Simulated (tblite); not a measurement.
# C2H4AlCl (SMILES C=[CH][AlH][Cl]): GFN1-xTB

Aim: the electronic atomisation energy of C2H4AlCl at GFN1-xTB, from 5 runs. 

The calculation is run with tblite 0.8.0.

11 further runs of the same task are left out: 11 set aside as unsound or not needed.

### 1 The structure to begin with

The species is C2H4AlCl (8 atoms), meant as a singlet with charge 0. SMILES: `C=[CH][AlH][Cl]`. Geometry: optimised at GFN1-xTB. This is one conformer, not always the lowest.

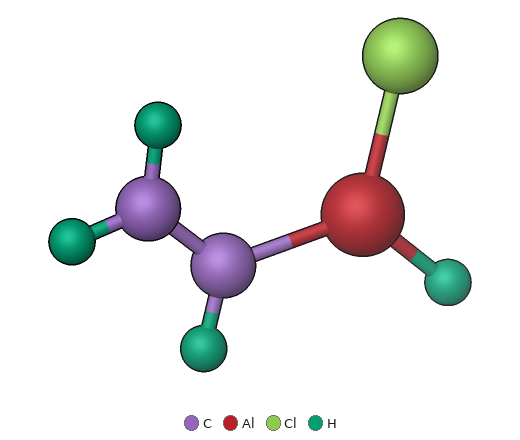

The structure, seen from a chosen angle (carbon purple, aluminium red, chlorine green, hydrogen teal).

### 2 The harmonic vibrations at GFN1-xTB

Contents of molecule.xyz:

```xyz
8
start geometry
C     -0.361288     1.350410    -0.311288
C      0.415999     0.467880     0.317716
Al     0.278435    -1.480770     0.211640
Cl    -1.227252    -2.292766    -0.992947
H     -1.177530     1.056066    -0.968622
H     -0.231666     2.425321    -0.209570
H      1.202706     0.891033     0.950807
H      1.192696    -2.474375     0.946564
```

Contents of script.py:

```python
"""GFN1-xTB harmonic vibrations"""
import json
import numpy as np
from tblite.interface import Calculator
from tblite.interface import symbols_to_numbers
from ase.data import atomic_masses

symbols = list(map(str, np.loadtxt("molecule.xyz", skiprows=2, usecols=0, dtype=str, ndmin=1)))
numbers = np.array(symbols_to_numbers(symbols))
positions = np.loadtxt("molecule.xyz", skiprows=2, usecols=(1, 2, 3), ndmin=2) / 0.52917721

calculator = Calculator("GFN1-xTB", numbers, positions, charge=0, uhf=0)
calculator.set("verbosity", 0)
calculator.set("accuracy", 0.01)
result = calculator.singlepoint()
h = 0.005  # bohr
n = positions.size
H, D = np.zeros((n, n)), np.zeros((n, 3))
for a in range(n):
    g, d = [], []
    for sign in (1, -1):
        x = positions.ravel().copy()
        x[a] += sign * h
        calculator.update(x.reshape(-1, 3))
        y = calculator.singlepoint()
        g.append(y.get('gradient').ravel())
        d.append(y.get('dipole'))
    H[a], D[a] = (g[0] - g[1]) / (2 * h), (d[0] - d[1]) / (2 * h)
mass = np.repeat(atomic_masses[numbers], 3)
H = (H + H.T) / 2 / np.sqrt(np.outer(mass, mass))
# project out translations and rotations
com = positions - atomic_masses[numbers] @ positions / atomic_masses[numbers].sum()
T = [np.tile(v, len(numbers)) for v in np.eye(3)] + [np.cross(com, v).ravel() for v in np.eye(3)]
U, sv, _ = np.linalg.svd((np.array(T) * np.sqrt(mass)).T)
Q = U[:, (sv > 1e-3 * sv.max()).sum():]
w, V = np.linalg.eigh(Q.T @ H @ Q)
freq = np.sign(w) * np.sqrt(np.abs(w)) * 5140.487
inten = (((Q @ V).T / np.sqrt(mass)) @ D) ** 2
inten = inten.sum(axis=1) * 974.88
print(f"E = {result.get('energy'):.8f} Eh, max gradient {np.abs(result.get('gradient')).max():.2e} Eh/bohr")
print("mode   frequency/cm^-1   IR/(km/mol)")
for i, (v, s) in enumerate(zip(freq, inten), 1):
    print(f"{i:4d} {v:14.2f} {s:14.3f}")
zpe = freq[freq > 0].sum() / 2 / 219474.63
print(f"imaginary modes: {(freq < -10).sum()}, zero-point energy {zpe:.6f} Eh = {zpe * 27.211386:.4f} eV")
out = {k: np.asarray(result.get(k)).tolist() for k in ("energy", "gradient", "charges", "dipole", "orbital-energies", "orbital-occupations")}
out.update(symbols=symbols, positions=(positions * 0.529177210903).tolist(), frequencies=freq.tolist(), intensities=inten.tolist(), zpe=zpe)
json.dump(out, open("results.json", "w"))
```

Run with:

```
$ python script.py
```

Output:

```text
E = -11.94563849 Eh, max gradient 2.95e-05 Eh/bohr
mode   frequency/cm^-1   IR/(km/mol)
   1          55.11          0.421
   2         101.41          4.709
   3         277.23         24.874
   4         298.88         50.381
   5         461.24        217.593
   6         469.42         83.610
   7         566.28         14.440
   8         625.37        494.143
   9         910.10         21.828
  10         962.30         16.277
  11        1028.82         18.145
  12        1236.98         17.308
  13        1389.27          3.273
  14        1626.98         16.139
  15        1722.87        702.330
  16        2974.97         33.693
  17        3033.58         27.920
  18        3067.07         42.216
imaginary modes: 0, zero-point energy 0.047404 Eh = 1.2899 eV
```

Run time: 0.47 s. Hardware: 1 thread of Intel Xeon at 2.70GHz, shared host.

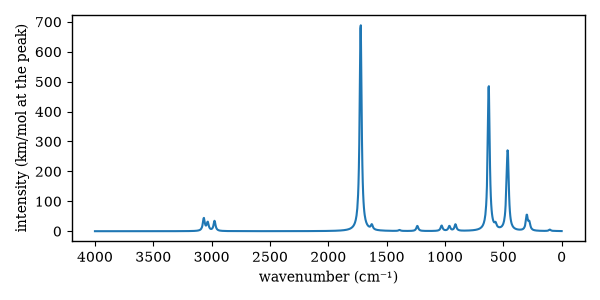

Harmonic infrared spectrum, unscaled, lines broadened by 10 cm⁻¹.

### 3 The Al atom: a single-point energy at GFN1-xTB

Contents of molecule.xyz:

```xyz
1

Al     0.000000     0.000000     0.000000
```

Contents of calc.py:

```python
import json
import numpy as np
from ase.io import read
from tblite.ase import TBLite
from ase.units import kJ, mol as mol_
from ase.units import Debye

molecule = read("molecule.xyz")
start = molecule.get_positions()

molecule.calc = TBLite(
    method="GFN1-xTB",
    charge=0,
    multiplicity=2,
    accuracy=0.1,
    spin_polarization=1.0,
)
print(f"E: {molecule.get_potential_energy() / (kJ / mol_):.6f} kJ/mol")
print(f"Dipole: {np.linalg.norm(molecule.get_dipole_moment()) / Debye:.4f} D")
print("Charges:", np.round(molecule.get_charges(), 4))
json.dump(dict(energy=molecule.get_potential_energy(), forces=molecule.get_forces().tolist(), dipole=molecule.get_dipole_moment().tolist(), charges=molecule.get_charges().tolist(),
               symbols=molecule.get_chemical_symbols(), start=start.tolist(), final=molecule.positions.tolist()), open("results.json", "w"))
```

Run the same way, it converges to -1.08458 Eh (log not shown).

### 4 The C atom: a single-point energy at GFN1-xTB

Contents of script.py:

```python
# GFN1-xTB single point
import json
import numpy as np
from tblite.interface import Calculator
from tblite.interface import symbols_to_numbers

geometry = """
C      0.000000     0.000000     0.000000
"""
lines = [l.split() for l in geometry.strip().splitlines()]
symbols = [l[0] for l in lines]
numbers = np.array(symbols_to_numbers(symbols))
positions = np.array([l[1:4] for l in lines], float) / 0.529177210903

calculator = Calculator("GFN1-xTB", numbers, positions, charge=0, uhf=2)
calculator.set("accuracy", 0.1)
calculator.add("spin-polarization", 1.0)
res = calculator.singlepoint()

print(f"total energy: {res.get('energy') * 27.211386:.8f} eV")
eps = np.atleast_2d(res.get("orbital-energies")) * 27.211386
occ = np.atleast_2d(res.get("orbital-occupations"))
filled = occ.sum(axis=0) if eps.shape[0] == 1 else occ[0]
homo = np.nonzero(filled > 0.5)[0].max()
print(f"HOMO {eps[0, homo]:.4f} eV")
if homo + 1 < eps.shape[1]:
    print(f"LUMO {eps[0, homo + 1]:.4f} eV, gap {eps[0, homo + 1] - eps[0, homo]:.4f} eV")
mu = res.get("dipole") * 2.541746
print(f"Dipole moment: {np.linalg.norm(mu):.4f} D, components " + " ".join(f"{c:.4f}" for c in mu))
q = res.get("charges")
print("Charges:", " ".join(f"{s}{i + 1}={c:+.4f}" for i, (s, c) in enumerate(zip(symbols, q))))
out = {k: np.asarray(res.get(k)).tolist() for k in ("energy", "gradient", "charges", "dipole", "orbital-energies", "orbital-occupations")}
out.update(symbols=symbols, positions=(positions * 0.529177210903).tolist())
json.dump(out, open("results.json", "w"))
```

Run the same way, it converges to -1.78467 Eh (log not shown).

### 5 The Cl atom: a single-point energy at GFN1-xTB

Contents of input.xyz:

```xyz
1
start geometry
Cl     0.000000     0.000000     0.000000
```

Contents of job.py:

```python
import json
import numpy as np
from tblite.interface import Calculator
from tblite.interface import symbols_to_numbers

symbols = list(map(str, np.loadtxt("input.xyz", skiprows=2, usecols=0, dtype=str, ndmin=1)))
numbers = np.array(symbols_to_numbers(symbols))
positions = np.loadtxt("input.xyz", skiprows=2, usecols=(1, 2, 3), ndmin=2) / 0.52917721

calc = Calculator("GFN1-xTB", numbers, positions, charge=0, uhf=1)
calc.set("accuracy", 0.1)
calc.add("spin-polarization", 1.0)
res = calc.singlepoint()

print(f"total energy: {res.get('energy'):.8f} Eh")
eps = np.atleast_2d(res.get("orbital-energies")) * 27.211386
occ = np.atleast_2d(res.get("orbital-occupations"))
filled = occ.sum(axis=0) if eps.shape[0] == 1 else occ[0]
homo = np.nonzero(filled > 0.5)[0].max()
print("  MO   occupation   energy/eV")
for i in range(max(0, homo - 4), min(eps.shape[1], homo + 5)):
    print(f"{i + 1:4d} {filled[i]:10.4f} {eps[0, i]:12.4f}")
mu = res.get("dipole") * 2.541746
print(f"Dipole moment: {np.linalg.norm(mu):.4f} D, components " + " ".join(f"{c:.4f}" for c in mu))
q = res.get("charges")
print("Charges:", " ".join(f"{s}{i + 1}={c:+.4f}" for i, (s, c) in enumerate(zip(symbols, q))))
out = {k: np.asarray(res.get(k)).tolist() for k in ("energy", "gradient", "charges", "dipole", "orbital-energies", "orbital-occupations")}
out.update(symbols=symbols, positions=(positions * 0.529177210903).tolist())
json.dump(out, open("results.json", "w"))
```

Run the same way, it converges to -4.17438 Eh (log not shown).

### 6 The H atom: the energy at GFN1-xTB

Contents of xtb_job.py:

```python
# GFN1-xTB single point
import json
import numpy as np
from tblite.interface import Calculator

symbols = ["H"]
numbers = np.array([1])
positions = np.array([
    [0.000000, 0.000000, 0.000000],
]) / 0.52917721

tb = Calculator("GFN1-xTB", numbers, positions, charge=0, uhf=1)
tb.set("accuracy", 0.1)
tb.add("spin-polarization", 1.0)
wfn = tb.singlepoint()

print(f"Energy: {wfn.get('energy') * 2625.4996:.8f} kJ/mol")
eps = np.atleast_2d(wfn.get("orbital-energies")) * 27.211386
occ = np.atleast_2d(wfn.get("orbital-occupations"))
filled = occ.sum(axis=0) if eps.shape[0] == 1 else occ[0]
homo = np.nonzero(filled > 0.5)[0].max()
print(f"HOMO {eps[0, homo]:.4f} eV")
if homo + 1 < eps.shape[1]:
    print(f"LUMO {eps[0, homo + 1]:.4f} eV, gap {eps[0, homo + 1] - eps[0, homo]:.4f} eV")
mu = wfn.get("dipole") * 2.541746
print(f"|mu|: {np.linalg.norm(mu):.4f} D, components " + " ".join(f"{c:.4f}" for c in mu))
q = wfn.get("charges")
print("Charges:", " ".join(f"{s}{i + 1}={c:+.4f}" for i, (s, c) in enumerate(zip(symbols, q))))
out = {k: np.asarray(wfn.get(k)).tolist() for k in ("energy", "gradient", "charges", "dipole", "orbital-energies", "orbital-occupations")}
out.update(symbols=symbols, positions=(positions * 0.529177210903).tolist())
json.dump(out, open("results.json", "w"))
```

Run the same way, it converges to -0.43724 Eh (log not shown).

### 7 What came out

Level: GFN1-xTB.

| quantity | value |
| --- | --- |
| molecule: total energy | -11.94564 Eh |
| molecule: dipole moment | 2.94 D |
| molecule: HOMO energy | -11.76 eV |
| molecule: LUMO energy | -7.28 eV |
| molecule: HOMO–LUMO gap | 4.48 eV |
| molecule: largest force on an atom | 0.002 eV/Å |
| molecule: lowest harmonic wavenumber | 55 cm⁻¹ |
| molecule: highest harmonic wavenumber | 3067 cm⁻¹ |
| molecule: zero-point energy | 124.5 kJ/mol |
| Al atom: total energy | -1.08458 Eh |
| Al atom: dipole moment | 0.00 D |
| Al atom: largest force on an atom | 0.000 eV/Å |
| C atom: total energy | -1.78467 Eh |
| C atom: dipole moment | 0.00 D |
| C atom: HOMO energy (as the program lists it) | -11.29 eV |
| C atom: largest force on an atom | 0.000 eV/Å |
| Cl atom: total energy | -4.17438 Eh |
| Cl atom: dipole moment | 0.00 D |
| Cl atom: HOMO energy (as the program lists it) | -13.32 eV |
| Cl atom: LUMO energy (as the program lists it) | -1.53 eV |
| Cl atom: largest force on an atom | 0.000 eV/Å |
| H atom: total energy | -0.43724 Eh |
| H atom: dipole moment | 0.00 D |
| H atom: HOMO energy (as the program lists it) | -12.87 eV |
| H atom: largest force on an atom | 0.000 eV/Å |
| electronic atomisation energy | 37.235 eV |

In words: Taking the molecule apart into free atoms costs 37.24 eV (859 kcal/mol), before zero-point energy and without spin-orbit coupling. Tight-binding and semi-empirical models aren't fitted to free atoms, so this value can be far from the true one. All 18 modes (molecule) are real, so the shape is a minimum at this level. Mulliken charges (molecule) run from -0.20 on Cl4 to +0.35 on Al3.
